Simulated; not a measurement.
# Atoms in GeBr₂

GeBr₂ (space group Cmcm, No. 63), a = 7.123 Å, b = 7.493 Å and c = 6.929 Å. This is the relaxed structure, by PBEsol.

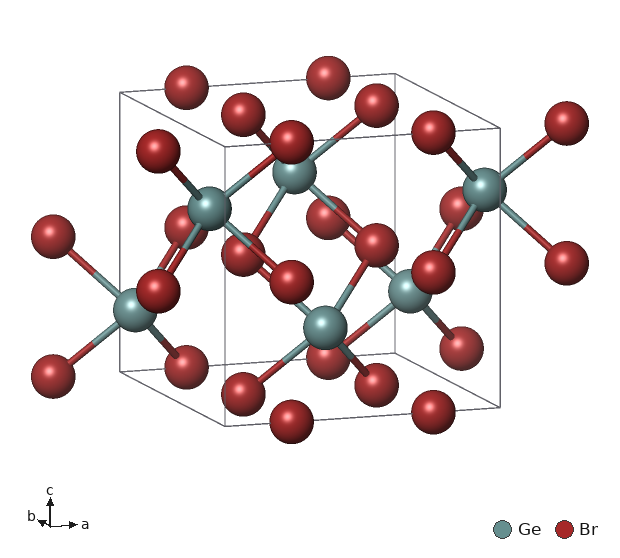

Thin lines mark the conventional cell. Atoms beyond the cell are drawn where they complete the neighbours of those inside.

**How many Br atoms surround each Ge, and how far away?** Four Br, 2.68 Å away.

**And seen from Br: to which atoms is it bound?** To two Ge.

**Which formula do these two numbers give?** Each Ge has 4 bonds to Br and each Br has 2 to Ge, so there are 4/2 = 2 Br for each Ge: GeBr₂.

The structure was constructed for the calculation and doesn't come from an experiment.

Run time: 35 s on 4 threads of Arm Neoverse V2, shared host (cell relaxation, PBEsol, GeBr2, 6 atoms, k-mesh 6×6×4, cutoff 420 eV).
